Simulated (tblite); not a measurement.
Geometry relaxation, with input and output: C₂H₁₃NOSi₃ (part 1 of 2)

System: C₂H₁₃NOSi₃.
Method: GFN2-xTB geometry optimisation, gas phase (tblite 0.8.0).

It belongs to a series of runs on one base structure; here: constitutional isomer.

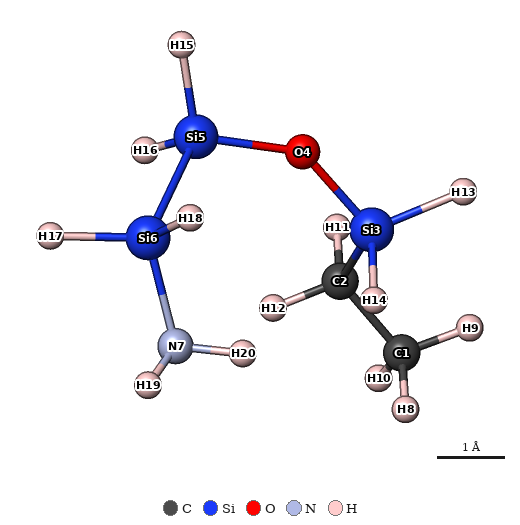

Fig. 1: The input geometry (ball-and-stick view, seen at a tilt; atoms are numbered from 1 in the order of the input).

Summary

- outcome: converged
- total energy: −631.3103 eV
- hardware: 1 CPU thread, shared host
- wall time: 1.7 s
- peak memory: 0.18 GiB

Input
```
{"job": {"kind": "relax", "xc": "GFN2-xTB", "basis": "xTB"}, "charge": 0, "multiplicity": 1}
C     -3.213800     0.760300    -0.169400
C     -2.099500    -0.254700    -0.128100
Si    -0.755000     0.069300     1.154100
O      0.431700    -1.068200     1.161500
Si     1.546400    -1.759500     0.151300
Si     2.938900    -0.123800    -0.794100
N      2.108000     1.197500    -1.488400
H     -2.838800     1.767900    -0.404400
H     -3.746700     0.819000     0.790000
H     -3.954000     0.483400    -0.933800
H     -2.529600    -1.248900     0.077100
H     -1.633100    -0.316400    -1.107500
H     -1.377000     0.141300     2.511100
H     -0.127900     1.388300     0.878900
H      2.354200    -2.740200     0.902100
H      0.811300    -2.476800    -0.918500
H      3.801800    -0.678800    -1.858900
H      3.806400     0.484700     0.243000
H      2.779800     1.810400    -1.934100
H      1.691800     1.755900    -0.738600
```

The first line tells a small driver script what to run in tblite; the rest is the geometry in Å.

Command:
```bash
OMP_NUM_THREADS=1 python <driver script> task.json out
```

What the program printed
```
step      E/eV     max force
  0    -630.95204    1.630
  1    -631.02484    0.477
  2    -631.05863    0.496
  3    -631.09505    0.599
  4    -631.13126    0.764
  5    -631.17611    0.607
  6    -631.20973    0.558
  7    -631.23729    0.381
  8    -631.25232    0.232
  9    -631.25943    0.155
 10    -631.26264    0.135
 11    -631.26464    0.111
 12    -631.26665    0.127
 13    -631.26936    0.156
 14    -631.27223    0.126
 15    -631.27462    0.096
 16    -631.27641    0.100
 17    -631.27797    0.123
 18    -631.27954    0.116
 19    -631.28127    0.102
 20    -631.28297    0.098
 21    -631.28439    0.073
 22    -631.28551    0.081
 23    -631.28649    0.089
 24    -631.28755    0.093
 25    -631.28882    0.090
 26    -631.29031    0.116
 27    -631.29185    0.101
 28    -631.29319    0.075
 29    -631.29430    0.058
 30    -631.29529    0.066
 31    -631.29626    0.069
 32    -631.29709    0.060
 33    -631.29771    0.049
 34    -631.29821    0.057
 35    -631.29875    0.059
 36    -631.29939    0.049
 37    -631.29997    0.046
 38    -631.30035    0.034
 39    -631.30058    0.040
 40    -631.30076    0.031
 41    -631.30094    0.035
 42    -631.30112    0.023
 43    -631.30124    0.028
 44    -631.30137    0.029
 45    -631.30152    0.026
 46    -631.30169    0.031
 47    -631.30188    0.032
 48    -631.30202    0.027
 49    -631.30213    0.025
 50    -631.30224    0.027
 51    -631.30237    0.025
 52    -631.30253    0.028
 53    -631.30268    0.027
 54    -631.30282    0.029
 55    -631.30296    0.030
 56    -631.30315    0.033
 57    -631.30336    0.033
 58    -631.30355    0.028
 59    -631.30368    0.022
 60    -631.30379    0.029
 61    -631.30390    0.024
 62    -631.30400    0.017
 63    -631.30406    0.024
 64    -631.30412    0.020
 65    -631.30421    0.021
 66    -631.30433    0.025
 67    -631.30445    0.022
 68    -631.30455    0.027
 69    -631.30464    0.025
 70    -631.30474    0.027
 71    -631.30483    0.029
 72    -631.30492    0.026
 73    -631.30502    0.029
 74    -631.30516    0.030
 75    -631.30533    0.028
 76    -631.30549    0.022
 77    -631.30561    0.023
 78    -631.30573    0.023
 79    -631.30593    0.032
 80    -631.30624    0.042
 81    -631.30661    0.035
 82    -631.30688    0.034
 83    -631.30707    0.034
 84    -631.30731    0.044
 85    -631.30766    0.055
 86    -631.30810    0.054
 87    -631.30844    0.051
 88    -631.30871    0.044
 89    -631.30891    0.037
 90    -631.30918    0.032
 91    -631.30935    0.032
 92    -631.30953    0.026
 93    -631.30962    0.026
 94    -631.30971    0.024
 95    -631.30982    0.024
 96    -631.30992    0.023
 97    -631.30998    0.018
 98    -631.31002    0.016
 99    -631.31007    0.012
100    -631.31011    0.012
101    -631.31015    0.011
102    -631.31018    0.012
103    -631.31020    0.011
104    -631.31024    0.013
105    -631.31028    0.013
106    -631.31031    0.009
```

Trajectory as extended XYZ (Å, eV, eV/Å), 11 of the 107 frames kept, from step=0 to step=106
```
20
Properties=species:S:1:pos:R:3:forces:R:3 step=0 energy=-630.95204
C    -3.2138    0.7603   -0.1694   -0.5700   0.5020  -0.0040
C    -2.0995   -0.2547   -0.1281    0.1670  -0.6900   0.1110
Si   -0.7550    0.0693    1.1541    0.2150   0.3660   0.6390
O     0.4317   -1.0682    1.1615   -0.1460   0.1080  -0.3220
Si    1.5464   -1.7595    0.1513    0.1900   0.4920  -0.4790
Si    2.9389   -0.1238   -0.7941    0.3170  -1.3540   0.8500
N     2.1080    1.1975   -1.4884   -0.2630   1.0980   0.1630
H    -2.8388    1.7679   -0.4044   -0.0950  -0.3920   0.0830
H    -3.7467    0.8190    0.7900    0.2430  -0.0270  -0.2460
H    -3.9540    0.4834   -0.9338    0.1990   0.1410   0.1750
H    -2.5296   -1.2489    0.0771    0.0470   0.2140  -0.1520
H    -1.6331   -0.3164   -1.1075    0.0010  -0.0460  -0.2260
H    -1.3770    0.1413    2.5111    0.3860  -0.2570  -0.3750
H    -0.1279    1.3883    0.8789   -0.0150  -0.2660   0.0290
H     2.3542   -2.7402    0.9021   -0.3640   0.1650   0.1330
H     0.8113   -2.4768   -0.9185   -0.0080   0.0190   0.3040
H     3.8018   -0.6788   -1.8589   -0.1050   0.1230   0.1370
H     3.8064    0.4847    0.2430    0.2520  -0.2280   0.0100
H     2.7798    1.8104   -1.9341   -0.2530   0.1650  -0.3110
H     1.6918    1.7559   -0.7386   -0.1980  -0.1330  -0.5210
20
Properties=species:S:1:pos:R:3:forces:R:3 step=11 energy=-631.26464
C    -3.2142    0.7563   -0.1694    0.0410  -0.0470  -0.0050
C    -2.0950   -0.2778   -0.1403    0.0560   0.0170   0.0190
Si   -0.7573    0.1029    1.1537    0.0390  -0.0480  -0.0610
O     0.4062   -1.0194    1.0588    0.0410   0.0080  -0.0130
Si    1.5349   -1.7011    0.0892    0.0030  -0.0350   0.0430
Si    2.9943   -0.1083   -0.7091   -0.0210  -0.0060  -0.0200
N     2.1756    1.2432   -1.4172   -0.0030  -0.0740  -0.0100
H    -2.8141    1.7424   -0.3948   -0.0330  -0.0020   0.0010
H    -3.7119    0.8052    0.7966   -0.0080   0.0130  -0.0140
H    -3.9537    0.5015   -0.9261   -0.0400   0.0370  -0.0030
H    -2.5237   -1.2654    0.0526    0.0170   0.0520   0.0030
H    -1.6340   -0.3361   -1.1307   -0.0250   0.0130   0.0200
H    -1.2475    0.0132    2.5253    0.0090  -0.0170   0.0260
H    -0.0983    1.3904    0.8854   -0.1000   0.0430   0.0200
H     2.1829   -2.6580    0.9965   -0.0370   0.0290   0.0240
H     0.7644   -2.5032   -0.8766    0.0660   0.0640  -0.0240
H     3.7827   -0.6560   -1.8238    0.0140   0.0640   0.0050
H     3.9750    0.3430    0.3084    0.0030  -0.0560  -0.0230
H     2.6859    1.8537   -2.0373   -0.0340  -0.0130   0.0600
H     1.5425    1.7841   -0.8479    0.0140  -0.0410  -0.0500
20
Properties=species:S:1:pos:R:3:forces:R:3 step=21 energy=-631.28439
C    -3.2156    0.7631   -0.1663    0.0170  -0.0400  -0.0270
C    -2.0922   -0.2686   -0.1450    0.0120   0.0060   0.0280
Si   -0.7599    0.1102    1.1522   -0.0060  -0.0070  -0.0090
O     0.4274   -0.9832    1.0428    0.0150   0.0300  -0.0270
Si    1.5577   -1.7004    0.1054    0.0010  -0.0290  -0.0050
Si    3.0105   -0.1276   -0.7163    0.0400   0.0150  -0.0110
N     2.1644    1.2050   -1.4212   -0.0020   0.0040  -0.0010
H    -2.8257    1.7537   -0.3963   -0.0130  -0.0480   0.0420
H    -3.7104    0.8073    0.8032    0.0220   0.0160  -0.0680
H    -3.9568    0.5087   -0.9226   -0.0370   0.0160   0.0260
H    -2.5159   -1.2573    0.0530   -0.0080   0.0520  -0.0330
H    -1.6354   -0.3258   -1.1381   -0.0330   0.0170   0.0520
H    -1.2183   -0.0285    2.5312   -0.0320  -0.0010   0.0100
H    -0.1847    1.4406    0.9058    0.0040   0.0160   0.0150
H     2.1457   -2.6575    1.0495   -0.0140   0.0110  -0.0180
H     0.8221   -2.4635   -0.9128   -0.0040  -0.0270   0.0130
H     3.8129   -0.6091   -1.8469    0.0130  -0.0360  -0.0250
H     3.9978    0.2870    0.3035    0.0450   0.0450   0.0250
H     2.6777    1.8368   -2.0168   -0.0480   0.0160   0.0450
H     1.4937    1.7200   -0.8710    0.0300  -0.0530  -0.0320
20
Properties=species:S:1:pos:R:3:forces:R:3 step=32 energy=-631.29709
C    -3.2294    0.7684   -0.1618   -0.0070   0.0050  -0.0210
C    -2.1017   -0.2575   -0.1415   -0.0190   0.0130  -0.0070
Si   -0.7707    0.1224    1.1549   -0.0230   0.0200   0.0310
O     0.4647   -0.9051    0.9821   -0.0230  -0.0050   0.0130
Si    1.5893   -1.6937    0.0961    0.0320   0.0280  -0.0030
Si    3.0739   -0.1440   -0.7277    0.0180   0.0040   0.0030
N     2.1735    1.1556   -1.4248   -0.0120   0.0090   0.0210
H    -2.8379    1.7571   -0.3934   -0.0250  -0.0040   0.0410
H    -3.7252    0.8152    0.8068    0.0400   0.0090  -0.0390
H    -3.9774    0.5187   -0.9137    0.0100  -0.0160   0.0100
H    -2.5254   -1.2481    0.0382    0.0120   0.0080  -0.0060
H    -1.6349   -0.2982   -1.1290   -0.0420  -0.0040  -0.0160
H    -1.2345   -0.0654    2.5291    0.0150  -0.0270  -0.0180
H    -0.2515    1.4837    0.9557    0.0210   0.0110   0.0030
H     2.1117   -2.6537    1.0727    0.0310   0.0050   0.0160
H     0.8610   -2.4713   -0.9151   -0.0310  -0.0100  -0.0090
H     3.8611   -0.6206   -1.8733    0.0230  -0.0180   0.0300
H     4.0588    0.3063    0.2879   -0.0170  -0.0130  -0.0560
H     2.6484    1.8579   -1.9707   -0.0110  -0.0060   0.0330
H     1.4414    1.5831   -0.8791    0.0070  -0.0070  -0.0270
20
Properties=species:S:1:pos:R:3:forces:R:3 step=42 energy=-631.30112
C    -3.2379    0.7734   -0.1615   -0.0040   0.0050  -0.0060
C    -2.1058   -0.2461   -0.1488    0.0050  -0.0010   0.0080
Si   -0.7749    0.1292    1.1511    0.0140   0.0020   0.0070
O     0.4692   -0.8864    0.9655   -0.0030  -0.0030   0.0020
Si    1.5977   -1.6881    0.0956    0.0070   0.0220   0.0040
Si    3.0917   -0.1528   -0.7364    0.0070   0.0170  -0.0010
N     2.1738    1.1394   -1.4254    0.0110   0.0020   0.0010
H    -2.8556    1.7661   -0.3869   -0.0020   0.0170   0.0050
H    -3.7287    0.8149    0.8082    0.0040  -0.0040   0.0050
H    -3.9851    0.5193   -0.9113   -0.0190  -0.0020  -0.0070
H    -2.5243   -1.2377    0.0360   -0.0040  -0.0100  -0.0080
H    -1.6523   -0.2890   -1.1423    0.0010   0.0110   0.0030
H    -1.2364   -0.0972    2.5204    0.0010  -0.0040  -0.0170
H    -0.2600    1.4975    0.9805    0.0000  -0.0170   0.0000
H     2.1264   -2.6341    1.0831    0.0120   0.0030   0.0120
H     0.8592   -2.4719   -0.9048   -0.0010  -0.0080   0.0020
H     3.8951   -0.6447   -1.8649   -0.0230   0.0040  -0.0020
H     4.0856    0.3156    0.2590   -0.0160  -0.0110  -0.0010
H     2.6410    1.8723   -1.9358    0.0080  -0.0060   0.0070
H     1.4162    1.5310   -0.8880    0.0040  -0.0180  -0.0140
20
Properties=species:S:1:pos:R:3:forces:R:3 step=53 energy=-631.30268
C    -3.2468    0.7780   -0.1581    0.0040   0.0040   0.0020
C    -2.1093   -0.2366   -0.1563    0.0120  -0.0010   0.0120
Si   -0.7784    0.1255    1.1484    0.0230   0.0040   0.0000
O     0.4703   -0.8845    0.9624   -0.0060  -0.0100  -0.0070
Si    1.6072   -1.6850    0.1029   -0.0110  -0.0050   0.0060
Si    3.0979   -0.1559   -0.7404   -0.0080   0.0080  -0.0150
N     2.1837    1.1352   -1.4340   -0.0050   0.0120   0.0050
H    -2.8744    1.7757   -0.3772    0.0220   0.0120  -0.0100
H    -3.7328    0.8126    0.8141   -0.0060  -0.0230   0.0110
H    -3.9959    0.5240   -0.9062   -0.0160  -0.0020  -0.0010
H    -2.5240   -1.2317    0.0196   -0.0060  -0.0030  -0.0140
H    -1.6557   -0.2687   -1.1502   -0.0080   0.0140   0.0050
H    -1.2439   -0.1179    2.5125   -0.0070   0.0060  -0.0020
H    -0.2554    1.4914    0.9885   -0.0110  -0.0010   0.0040
H     2.1528   -2.6112    1.1012   -0.0120   0.0020  -0.0020
H     0.8681   -2.4813   -0.8880    0.0170  -0.0110   0.0150
H     3.8882   -0.6541   -1.8743    0.0120   0.0000   0.0030
H     4.0894    0.3094    0.2569    0.0050  -0.0020  -0.0080
H     2.6546    1.8870   -1.9126   -0.0030  -0.0110   0.0090
H     1.3994    1.4987   -0.9159    0.0050   0.0070  -0.0140
```

Hardware used: one thread of Arm Neoverse N1. The machine was shared with other jobs.
